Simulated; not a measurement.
**Run report: K₈Nb₈MgO₂₄, geometry relaxation (part 1 of 2)**

- system: K₈Nb₈MgO₂₄ (defect cell, 41 atoms in the cell)
- method: DFT, PBEsol, PAW, plane waves

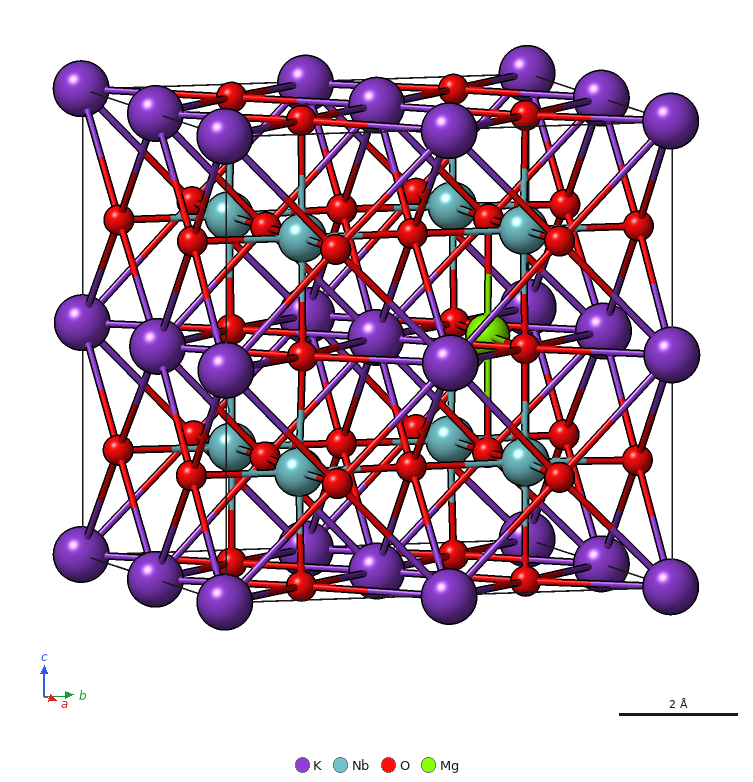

Figure 1. The starting structure (ball-and-stick view of the cell of the calculation, seen slightly off an axis).

Input file
```yaml
crystal:
  lattice:
    - [7.972960, 0.000000, 0.000000]
    - [0.000000, 7.972960, 0.000000]
    - [0.000000, 0.000000, 7.972960]
  atoms:
    - { symbol: K, position: [0.998532, 0.997370, 0.001218] }
    - { symbol: K, position: [0.002360, 0.998617, 0.499360] }
    - { symbol: K, position: [0.997623, 0.500733, 0.996694] }
    - { symbol: K, position: [0.998696, 0.503374, 0.498134] }
    - { symbol: K, position: [0.499778, 0.002415, 0.999209] }
    - { symbol: K, position: [0.502736, 0.006377, 0.499324] }
    - { symbol: K, position: [0.505989, 0.496720, 0.001330] }
    - { symbol: K, position: [0.497938, 0.497870, 0.501786] }
    - { symbol: Nb, position: [0.246551, 0.255312, 0.248756] }
    - { symbol: Nb, position: [0.248250, 0.248587, 0.745297] }
    - { symbol: Nb, position: [0.249957, 0.743867, 0.247762] }
    - { symbol: Nb, position: [0.243554, 0.750681, 0.749097] }
    - { symbol: Nb, position: [0.748034, 0.244027, 0.246619] }
    - { symbol: Nb, position: [0.747562, 0.251361, 0.749496] }
    - { symbol: Nb, position: [0.750632, 0.750472, 0.251885] }
    - { symbol: Nb, position: [0.749917, 0.746987, 0.750220] }
    - { symbol: O, position: [0.253894, 0.252294, 0.000747] }
    - { symbol: O, position: [0.253875, 0.251209, 0.502295] }
    - { symbol: O, position: [0.249307, 0.751549, 0.000869] }
    - { symbol: O, position: [0.252727, 0.751881, 0.499237] }
    - { symbol: O, position: [0.750702, 0.248921, 0.001921] }
    - { symbol: O, position: [0.751393, 0.251398, 0.495491] }
    - { symbol: O, position: [0.750995, 0.751378, 0.996137] }
    - { symbol: O, position: [0.748855, 0.751134, 0.495477] }
    - { symbol: O, position: [0.998325, 0.249698, 0.247618] }
    - { symbol: O, position: [0.995494, 0.247133, 0.750058] }
    - { symbol: O, position: [0.995846, 0.748918, 0.244129] }
    - { symbol: O, position: [0.001181, 0.747286, 0.752220] }
    - { symbol: O, position: [0.498669, 0.248885, 0.253530] }
    - { symbol: O, position: [0.500673, 0.249412, 0.746918] }
    - { symbol: O, position: [0.500580, 0.747261, 0.247017] }
    - { symbol: O, position: [0.500856, 0.749172, 0.748261] }
    - { symbol: O, position: [0.249830, 0.999387, 0.250802] }
    - { symbol: O, position: [0.247860, 0.001791, 0.744993] }
    - { symbol: O, position: [0.251921, 0.499117, 0.249334] }
    - { symbol: O, position: [0.253637, 0.499654, 0.752292] }
    - { symbol: O, position: [0.750600, 0.002359, 0.247513] }
    - { symbol: O, position: [0.756517, 0.002825, 0.751107] }
    - { symbol: O, position: [0.750544, 0.495496, 0.250118] }
    - { symbol: O, position: [0.753177, 0.497031, 0.751096] }
    - { symbol: Mg, position: [0.500188, 0.747295, 0.497807] }
  symmetry: { detect: false }
kpoints:
  mp_grid: { grid: [1, 1, 1], shift: [0.25, 0.25, 0.25] }
hamiltonian:
  xc: pbesol
scf:
  occupations: { method: fermi_dirac, width: 0.01 }
relax:
  f_tol: 0.03
  max_steps: 80
  escape_saddle: false
  adjacent_minimum: "off"
output:
  forces: true
  eigenvalues: true
  populations: true
  write_density: true
  write_potential: true
  elf: true
  volumetric_format: npy
```

Launched with:
```bash
dft run in.yaml --threads 8 --pin off --max-ram 13300MiB --runs-dir r --events-out ev --progress --plain
```

Log
```
Pseudopotentials: kind: paw
Functional definition: PBEsol
  exchange = pbesol_x
  correlation = pbesol_c
Crystal: 41 atoms, lattice volume = 506.826 Å³
Basis set: ecut = 420 eV, 9843 PW (Γ), exchange–correlation on 108×108×108 points (8 copies of the dense FFT grid, shifted against one another)
Bands: 206, of which v1, the nominal top of the filled ones, is band 165 counted from 1 (164 counted from 0)
Symmetry: 1 space group operations
k-points: 1
Non-local potential: K, projectors of the file, l = 0: 3, l = 1: 2, l = 2: 2
Non-local potential: Nb, projectors of the file, l = 0: 3, l = 1: 2, l = 2: 2, l = 3: 1
Non-local potential: O, projectors of the file, l = 0: 2, l = 1: 2, l = 2: 1
Non-local potential: Mg, projectors of the file, l = 0: 3, l = 1: 2, l = 2: 1
PAW form: soft (Blöchl's): semilocal exchange-correlation on the pseudo side does not see the compensation charge
PAW frozen core: K, regenerated for the run's functional, and the local potential with it (the file was generated under x = pbe(κ = 0.804, μ = 0.2195149727645171), c = pbe(β = 0.06672455060314922))
PAW frozen core: Nb, regenerated for the run's functional, and the local potential with it (the file was generated under x = pbe(κ = 0.804, μ = 0.2195149727645171), c = pbe(β = 0.06672455060314922))
PAW frozen core: O, regenerated for the run's functional, and the local potential with it (the file was generated under x = pbe(κ = 0.804, μ = 0.2195149727645171), c = pbe(β = 0.06672455060314922))
PAW frozen core: Mg, regenerated for the run's functional, and the local potential with it (the file was generated under x = pbe(κ = 0.804, μ = 0.2195149727645171), c = pbe(β = 0.06672455060314922))
PAW one-centre angular grid: K, 110 points (default); XC on 64 Gauss nodes
PAW one-centre angular grid: Nb, 590 points (default); XC on 64 Gauss nodes
PAW one-centre angular grid: O, 110 points (default); XC on 64 Gauss nodes
PAW one-centre angular grid: Mg, 110 points (default); XC on 64 Gauss nodes
Initial density: superposition of atomic densities (neutral atoms: chi_scale 0, normalization atom), corrected by the library's trained network
Initial wavefunctions: pseudopotential atomic-orbital guess
Functional: x = pbesol(κ = 0.804, μ = 0.12345679012345678), c = pbesol(β = 0.046)
SCF iter   1: F=—  HF=-63503.070241 eV  |F-HF|=—  |Δ(HF+E_count)|=         —  Δρ=2.35e-2  dr2=3.49e0  ethr=1.77e-3  ⟨swp⟩=7.0  Hψ=811  notcnv=0  defer=9
preconditioner: auto → Resta (q_TF=auto, 2.540 Å⁻¹)  ε∞=5.3  [insulator: Δε(μ)=0.357 eV  Ē_g=12.432 eV  σ=0.010 eV  W_gap=1.00  n_scr=146 (ndim 8)  ℏωp=25.7 eV  f_vac=0.016  D(μ)=0.00/eV (n_scr^D=0)  ε∞_Penn≈5.3]
SCF iter   2: F=—  HF=-63502.408531 eV  |F-HF|=—  |Δ(HF+E_count)|=   6.62e-1  Δρ=9.14e-3  dr2=3.36e-1  ethr=1.06e-3  ⟨swp⟩=2.0  Hψ=310  notcnv=0  defer=35
SCF iter   3: F=—  HF=-63502.339192 eV  |F-HF|=—  |Δ(HF+E_count)|=   6.93e-2  Δρ=3.82e-3  dr2=8.36e-2  ethr=1.02e-4  ⟨swp⟩=3.0  Hψ=418  notcnv=0  defer=24
SCF iter   4: F=—  HF=-63502.345488 eV  |F-HF|=—  |Δ(HF+E_count)|=   6.30e-3  Δρ=7.25e-3  dr2=6.36e-1  ethr=2.53e-5  ⟨swp⟩=2.0  Hψ=359  notcnv=0  defer=24  recentre
SCF iter   5: F=—  HF=-63502.327259 eV  |F-HF|=—  |Δ(HF+E_count)|=   1.82e-2  Δρ=2.42e-3  dr2=5.33e-2  ethr=2.53e-5  ⟨swp⟩=2.0  Hψ=267  notcnv=0  defer=24
SCF iter   6: F=—  HF=-63502.321222 eV  |F-HF|=—  |Δ(HF+E_count)|=   6.04e-3  Δρ=1.10e-3  dr2=9.98e-3  ethr=1.61e-5  ⟨swp⟩=2.0  Hψ=253  notcnv=0  defer=24
SCF iter   7: F=—  HF=-63502.324643 eV  |F-HF|=—  |Δ(HF+E_count)|=   3.42e-3  Δρ=2.63e-4  dr2=5.45e-4  ethr=3.02e-6  ⟨swp⟩=1.0  Hψ=182  notcnv=0  defer=24
SCF iter   8: F=—  HF=-63502.324682 eV  |F-HF|=—  |Δ(HF+E_count)|=   3.95e-5  Δρ=3.48e-4  dr2=1.32e-3  ethr=1.65e-7  ⟨swp⟩=2.0  Hψ=279  notcnv=0  defer=24
SCF iter   9: F=—  HF=-63502.324677 eV  |F-HF|=—  |Δ(HF+E_count)|=   5.25e-6  Δρ=2.98e-4  dr2=1.12e-3  ethr=1.65e-7  ⟨swp⟩=1.0  Hψ=182  notcnv=0  defer=24
SCF iter  10: F=—  HF=-63502.324631 eV  |F-HF|=—  |Δ(HF+E_count)|=   4.58e-5  Δρ=7.53e-5  dr2=7.64e-5  ethr=1.65e-7  ⟨swp⟩=1.0  Hψ=182  notcnv=0  defer=24
SCF iter  11: F=-63502.324624 eV  HF=-63502.324627 eV  |F-HF|=3.69e-6  |Δ(HF+E_count)|=   3.87e-6  Δρ=2.33e-5  dr2=4.80e-6  ethr=6.82e-9  ⟨swp⟩=19.0  Hψ=1931  notcnv=0
SCF 1 converged in 11 iterations: F = -63502.324624 eV  dr2 = 4.80e-6
  greatest PAW one-centre occupation: 1.001 electrons in one spin orbital (limit 2), on the Mg atom at site 40 (counted from 0), in its partial waves of l = 1
relax step   1: F+E_penalty+E_count = -63502.32462378 eV  Δ(F+E_penalty+E_count) = +0.000e0 eV  max|allowed force component| = 6.281e0 eV/Å  Δτ_max = 0.0000 Å  (11 SCF iters, dr2 threshold 2.25e-5 eV, accepted)
Initial density: handed on by an earlier stage of this run
Initial wavefunctions: those handed on with the density
iter 1 solved again at ethr=2.83e-3 eV; its pass at ethr=3.10e-3 eV (dr2=9.34e0 eV) is discarded
SCF iter   1: F=—  HF=-63505.374611 eV  |F-HF|=—  |Δ(HF+E_count)|=         —  Δρ=2.26e-2  dr2=9.29e0  ethr=2.83e-3  ⟨swp⟩=1.0  Hψ=764  notcnv=0  defer=24
preconditioner: auto → Resta (q_TF=auto, 2.540 Å⁻¹)  ε∞=5.1  [insulator: Δε(μ)=0.146 eV  Ē_g=12.644 eV  σ=0.010 eV  W_gap=1.00  n_scr=146 (ndim 8)  ℏωp=25.7 eV  f_vac=0.013  D(μ)=0.27/eV (n_scr^D=0)  ε∞_Penn≈5.1]
SCF iter   2: F=—  HF=-63505.464700 eV  |F-HF|=—  |Δ(HF+E_count)|=   9.01e-2  Δρ=1.72e-2  dr2=4.44e0  ethr=2.82e-3  ⟨swp⟩=3.0  Hψ=531  notcnv=0  defer=30
SCF iter   3: F=—  HF=-63504.792084 eV  |F-HF|=—  |Δ(HF+E_count)|=   6.73e-1  Δρ=1.01e-2  dr2=1.43e0  ethr=1.35e-3  ⟨swp⟩=2.0  Hψ=492  notcnv=0  defer=34
SCF iter   4: F=—  HF=-63505.020464 eV  |F-HF|=—  |Δ(HF+E_count)|=   2.28e-1  Δρ=1.97e-2  dr2=7.07e0  ethr=4.32e-4  ⟨swp⟩=4.0  Hψ=500  notcnv=0  defer=32  recentre
SCF iter   5: F=—  HF=-63504.637170 eV  |F-HF|=—  |Δ(HF+E_count)|=   3.83e-1  Δρ=8.75e-3  dr2=6.03e-1  ethr=4.32e-4  ⟨swp⟩=4.0  Hψ=448  notcnv=0  defer=24
SCF iter   6: F=—  HF=-63504.622976 eV  |F-HF|=—  |Δ(HF+E_count)|=   1.42e-2  Δρ=5.55e-3  dr2=3.70e-1  ethr=1.83e-4  ⟨swp⟩=2.0  Hψ=194  notcnv=0  defer=24
relax step   2: F+E_penalty+E_count = -63504.60738045 eV  Δ(F+E_penalty+E_count) = -2.283e0 eV  max|allowed force component| = 2.485e0 eV/Å  Δτ_max = 0.1978 Å  (13 SCF iters, dr2 threshold 1.00e-4 eV, accepted)
preconditioner: auto → LDOS  [insulator: Δε(μ)=0.084 eV  Ē_g=12.625 eV  σ=0.010 eV  W_gap=0.97  n_scr=146 (ndim 8)  ℏωp=25.7 eV  f_vac=0.014  D(μ)=5.79/eV (n_scr^D=26)  ε∞_Penn≈5.1  β→1.0]
preconditioner: auto → Resta (q_TF=auto, 2.540 Å⁻¹)  ε∞=5.1  [insulator: Δε(μ)=0.406 eV  Ē_g=12.608 eV  σ=0.010 eV  W_gap=1.00  n_scr=146 (ndim 8)  ℏωp=25.7 eV  f_vac=0.014  D(μ)=0.00/eV (n_scr^D=0)  ε∞_Penn≈5.1  β→0.5]
relax step   3: F+E_penalty+E_count = -63504.99906049 eV  Δ(F+E_penalty+E_count) = -3.917e-1 eV  max|allowed force component| = 1.327e0 eV/Å  Δτ_max = 0.1571 Å  (10 SCF iters, dr2 threshold 1.00e-4 eV, accepted)
preconditioner: auto → LDOS  [insulator: Δε(μ)=0.099 eV  Ē_g=12.614 eV  σ=0.010 eV  W_gap=0.99  n_scr=146 (ndim 8)  ℏωp=25.7 eV  f_vac=0.014  D(μ)=2.88/eV (n_scr^D=6)  ε∞_Penn≈5.1  β→1.0]
preconditioner: auto → Resta (q_TF=auto, 2.540 Å⁻¹)  ε∞=5.2  [insulator: Δε(μ)=0.466 eV  Ē_g=12.589 eV  σ=0.010 eV  W_gap=1.00  n_scr=146 (ndim 8)  ℏωp=25.7 eV  f_vac=0.014  D(μ)=0.00/eV (n_scr^D=0)  ε∞_Penn≈5.2  β→0.5]
relax step   4: F+E_penalty+E_count = -63505.19056833 eV  Δ(F+E_penalty+E_count) = -1.915e-1 eV  max|allowed force component| = 3.070e-1 eV/Å  Δτ_max = 0.1372 Å  (12 SCF iters, dr2 threshold 1.00e-4 eV, accepted)
preconditioner: auto → LDOS  [insulator: Δε(μ)=0.083 eV  Ē_g=12.605 eV  σ=0.010 eV  W_gap=0.97  n_scr=146 (ndim 8)  ℏωp=25.7 eV  f_vac=0.014  D(μ)=6.25/eV (n_scr^D=26)  ε∞_Penn≈5.1  β→1.0]
relax step   5: F+E_penalty+E_count = -63505.19848759 eV  Δ(F+E_penalty+E_count) = -7.919e-3 eV  max|allowed force component| = 2.206e-1 eV/Å  Δτ_max = 0.0398 Å  (8 SCF iters, dr2 threshold 5.89e-6 eV, accepted)
preconditioner: auto → LDOS  [insulator: Δε(μ)=0.097 eV  Ē_g=12.611 eV  σ=0.010 eV  W_gap=0.98  n_scr=146 (ndim 8)  ℏωp=25.7 eV  f_vac=0.014  D(μ)=3.34/eV (n_scr^D=6)  ε∞_Penn≈5.1  β→1.0]
preconditioner: auto → Resta (q_TF=auto, 2.540 Å⁻¹)  ε∞=5.1  [insulator: Δε(μ)=0.249 eV  Ē_g=12.607 eV  σ=0.010 eV  W_gap=1.00  n_scr=146 (ndim 8)  ℏωp=25.7 eV  f_vac=0.014  D(μ)=0.00/eV (n_scr^D=0)  ε∞_Penn≈5.1  β→0.5]
relax step   6: F+E_penalty+E_count = -63505.21286065 eV  Δ(F+E_penalty+E_count) = -1.437e-2 eV  max|allowed force component| = 9.832e-2 eV/Å  Δτ_max = 0.0314 Å  (12 SCF iters, dr2 threshold 3.04e-6 eV, accepted)
preconditioner: auto → Resta (q_TF=auto, 2.540 Å⁻¹)  ε∞=5.1  [insulator: Δε(μ)=0.111 eV  Ē_g=12.622 eV  σ=0.010 eV  W_gap=0.99  n_scr=146 (ndim 8)  ℏωp=25.7 eV  f_vac=0.014  D(μ)=1.57/eV (n_scr^D=0)  ε∞_Penn≈5.1]
relax step   7: F+E_penalty+E_count = -63505.22077491 eV  Δ(F+E_penalty+E_count) = -7.914e-3 eV  max|allowed force component| = 5.421e-2 eV/Å  Δτ_max = 0.0532 Å  (9 SCF iters, dr2 threshold 1.92e-6 eV, accepted)
preconditioner: auto → Resta (q_TF=auto, 2.540 Å⁻¹)  ε∞=5.1  [insulator: Δε(μ)=0.116 eV  Ē_g=12.629 eV  σ=0.010 eV  W_gap=0.99  n_scr=146 (ndim 8)  ℏωp=25.7 eV  f_vac=0.014  D(μ)=1.20/eV (n_scr^D=0)  ε∞_Penn≈5.1]
preconditioner: auto → LDOS  [insulator: Δε(μ)=0.105 eV  Ē_g=12.633 eV  σ=0.010 eV  W_gap=0.99  n_scr=146 (ndim 8)  ℏωp=25.7 eV  f_vac=0.014  D(μ)=2.07/eV (n_scr^D=6)  ε∞_Penn≈5.1  β→1.0]
relax step   8: F+E_penalty+E_count = -63505.21421135 eV  Δ(F+E_penalty+E_count) = +6.564e-3 eV  max|allowed force component| = 1.121e-1 eV/Å  Δτ_max = 0.0594 Å  (11 SCF iters, rejected (line search))
preconditioner: auto → LDOS  [insulator: Δε(μ)=0.100 eV  Ē_g=12.626 eV  σ=0.010 eV  W_gap=0.99  n_scr=146 (ndim 8)  ℏωp=25.7 eV  f_vac=0.014  D(μ)=2.71/eV (n_scr^D=6)  ε∞_Penn≈5.1  β→1.0]
relax step   9: F+E_penalty+E_count = -63505.22315706 eV  Δ(F+E_penalty+E_count) = -2.382e-3 eV  max|allowed force component| = 8.565e-2 eV/Å  Δτ_max = 0.0186 Å  (9 SCF iters, accepted)
preconditioner: auto → LDOS  [insulator: Δε(μ)=0.102 eV  Ē_g=12.621 eV  σ=0.010 eV  W_gap=0.99  n_scr=146 (ndim 8)  ℏωp=25.7 eV  f_vac=0.014  D(μ)=2.47/eV (n_scr^D=6)  ε∞_Penn≈5.1  β→1.0]
preconditioner: auto → Resta (q_TF=auto, 2.540 Å⁻¹)  ε∞=5.1  [insulator: Δε(μ)=0.117 eV  Ē_g=12.624 eV  σ=0.010 eV  W_gap=0.99  n_scr=146 (ndim 8)  ℏωp=25.7 eV  f_vac=0.014  D(μ)=1.13/eV (n_scr^D=0)  ε∞_Penn≈5.1  β→0.5]
SCF 10 converged in 8 iterations: F = -63505.224480 eV  dr2 = 1.58e-6
relax step  10: F+E_penalty+E_count = -63505.22447975 eV  Δ(F+E_penalty+E_count) = -1.323e-3 eV  max|allowed force component| = 4.292e-2 eV/Å  Δτ_max = 0.0095 Å  (8 SCF iters, dr2 threshold 2.23e-6 eV, accepted)
SCF iter   1: F=—  HF=-63505.221344 eV  |F-HF|=—  |Δ(HF+E_count)|=         —  Δρ=4.71e-4  dr2=7.87e-4  ethr=9.50e-6  ⟨swp⟩=4.0  Hψ=479  notcnv=0  defer=24
preconditioner: auto → LDOS  [insulator: Δε(μ)=0.103 eV  Ē_g=12.622 eV  σ=0.010 eV  W_gap=0.99  n_scr=146 (ndim 8)  ℏωp=25.7 eV  f_vac=0.014  D(μ)=2.33/eV (n_scr^D=6)  ε∞_Penn≈5.1  β→1.0]
SCF iter   2: F=—  HF=-63505.221469 eV  |F-HF|=—  |Δ(HF+E_count)|=   1.25e-4  Δρ=5.40e-4  dr2=4.08e-3  ethr=2.38e-7  ⟨swp⟩=2.0  Hψ=393  notcnv=0  defer=24
SCF iter   3: F=—  HF=-63505.221344 eV  |F-HF|=—  |Δ(HF+E_count)|=   1.25e-4  Δρ=5.74e-4  dr2=5.50e-3  ethr=2.38e-7  ⟨swp⟩=2.0  Hψ=286  notcnv=0  defer=24
SCF iter   4: F=—  HF=-63505.221205 eV  |F-HF|=—  |Δ(HF+E_count)|=   1.39e-4  Δρ=1.69e-4  dr2=3.39e-4  ethr=2.38e-7  ⟨swp⟩=1.0  Hψ=182  notcnv=0  defer=24
SCF iter   5: F=—  HF=-63505.221178 eV  |F-HF|=—  |Δ(HF+E_count)|=   2.76e-5  Δρ=5.22e-5  dr2=4.58e-5  ethr=1.03e-7  ⟨swp⟩=2.0  Hψ=213  notcnv=0  defer=24
SCF iter   6: F=—  HF=-63505.224481 eV  |F-HF|=—  |Δ(HF+E_count)|=   3.30e-3  Δρ=1.25e-5  dr2=3.62e-7  ethr=1.39e-8  ⟨swp⟩=2.0  Hψ=325  notcnv=0  defer=24
SCF iter   7: F=-63505.224481 eV  HF=-63505.224481 eV  |F-HF|=2.32e-8  |Δ(HF+E_count)|=   2.70e-8  Δρ=5.69e-6  dr2=7.13e-8  ethr=3.03e-11  ⟨swp⟩=13.0  Hψ=1428  notcnv=0
SCF 11 converged in 7 iterations: F = -63505.224481 eV  dr2 = 7.13e-8
relax step  11: F+E_penalty+E_count = -63505.22448063 eV  Δ(F+E_penalty+E_count) = -8.744e-7 eV  max|allowed force component| = 3.751e-2 eV/Å  Δτ_max = 0.0044 Å  (7 SCF iters, accepted)
```

Time and hardware: the PBEsol relaxation behind this (41 atoms in its input) took 33 s of wall time on 8 threads of Intel Xeon 6975P-C. The host was shared, and the program was a development build.
